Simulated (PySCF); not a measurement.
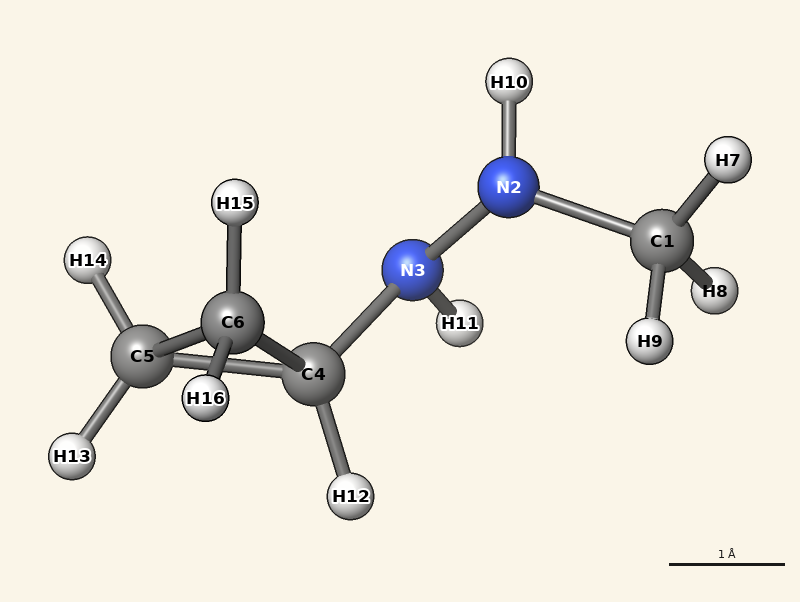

Geometry: a frame of a GFN2-xTB molecular-dynamics simulation, not a minimum.

Question: How are the neighbours of atom 1 arranged?

Answer: C1 has 4 neighbours (N2 at 1.45, H7 at 1.12, H8 at 1.21, H9 at 1.03 Å); the arrangement is tetrahedral.

Question: Describe the coordination of atom 3.

Answer: N3 has 3 neighbours (N2 at 1.39, C4 at 1.48, H11 at 0.99 Å); the arrangement is trigonal pyramidal.

Question: What is the geometry at N2?

Answer: N2 has 3 neighbours (C1 at 1.45, N3 at 1.39, H10 at 0.98 Å); the arrangement is trigonal pyramidal.

Question: What is the dihedral angle N3–C4–C5–C6?

Answer: 111° in size, that is anticlinal.

Cost: the PBE0/pcSseg-1 NMR shielding run behind this (16 atoms in its input) took 45 s of wall time on one thread (processor not recorded).
